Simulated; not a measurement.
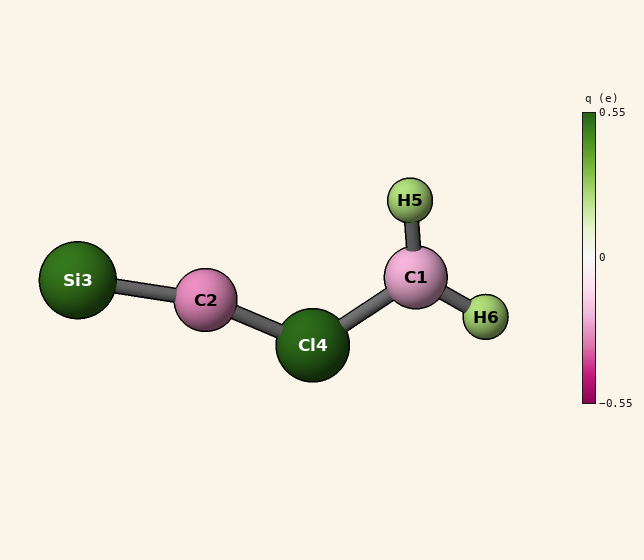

Atoms are coloured by their Mulliken charges. The species has charge +1 and is a spin singlet. Computed geometry: PBE0-D4/def2-TZVP optimisation. No frequency run is at hand to confirm it as a minimum. Properties computed with RKS PBE0-D4/def2-TZVP.

Give the Mulliken charges atom by atom.

| atom | value (e) |
| --- | --- |
| C1 | −0.23 |
| C2 | −0.29 |
| Si3 | 0.51 |
| Cl4 | 0.53 |
| H5 | 0.24 |
| H6 | 0.24 |

Mulliken values depend strongly on the basis set and can even reverse the polarity of a bond.

The PBE0-D4/def2-TZVP run behind this (6 atoms in its input) took 28 s (wall time) on 2 threads of Intel Xeon 6975P-C. The host was shared, and the program was a development build.
